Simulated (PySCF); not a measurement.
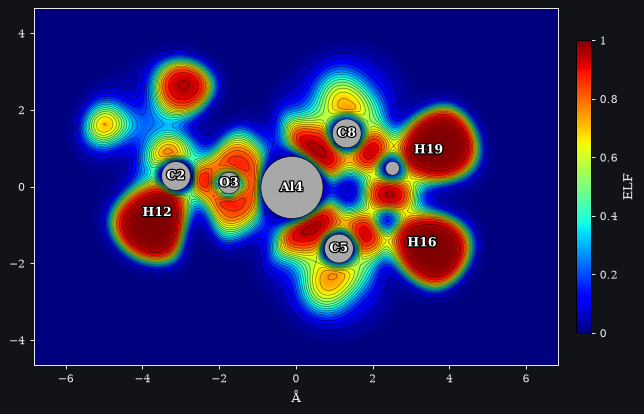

Figure 1: C$_{6}$H$_{13}$AlO (SMILES CC[O][Al]1[CH2]CC[CH2]1). Electron localisation function on the plane of atoms C5, Al4 and C8. Grey discs cover the atomic cores.

Geometry: GFN2-xTB.

Level of theory: PySCF, PBE0/pcSseg-1, SCF density, gas phase, non-relativistic.

Input

```
{"job": {"kind": "nmr", "xc": "PBE0", "basis": "pcSseg-1"}, "charge": 0, "multiplicity": 1}
C      3.595016     0.795720    -0.121926
C      2.919022    -0.169465     0.843401
O      1.544013    -0.237879     0.609363
Al    -0.064216    -0.219416     0.271393
C     -1.405225    -1.703197     0.086679
C     -2.668565    -0.843407     0.235083
C     -2.532399     0.484545    -0.529957
C     -1.341792     1.304286    -0.014538
H      3.153308     1.784344    -0.021385
H      3.452866     0.455998    -1.145388
H      4.659217     0.853853     0.091876
H      3.348191    -1.172142     0.729758
H      3.082652     0.161720     1.876173
H     -1.414282    -2.197324    -0.890792
H     -1.401002    -2.505451     0.829124
H     -3.557149    -1.373596    -0.121985
H     -2.823750    -0.611030     1.292689
H     -2.380192     0.252495    -1.587554
H     -3.469196     1.044361    -0.444945
H     -1.630757     1.830526     0.901813
H     -1.074681     2.082003    -0.734650
```

Launched as:

```sh
OMP_NUM_THREADS=1 python probes_run.py task.json out
```

> What does the map show?

Atoms in the plane: C, O, Al and H.
C–O (1.40 Å): the ELF peaks at about 0.90 between the atoms (a shared but strongly polarised pair).
Al–O (1.64 Å): the ELF peaks at about 0.85 in the valence shell of O, 0.6 Å from its nucleus, and is about 0.25 at the midpoint.
C–Al (2.01 Å): the ELF peaks at about 0.95 between the atoms: a polar covalent bond.
C–H (1.10 Å): the ELF climbs to about 1 towards the hydrogen, as it does in any bond to H: an ordinary covalent bond to hydrogen.
The ELF also peaks beside O3, away from the bonds: lone-pair regions.

Cost: the PBE0/pcSseg-1 NMR shielding run behind this (21 atoms in its input) needed 78 s of wall time on one thread of Arm Neoverse N1, with a peak memory of 0.94 GiB. The host was shared with other jobs, which can slow a run.
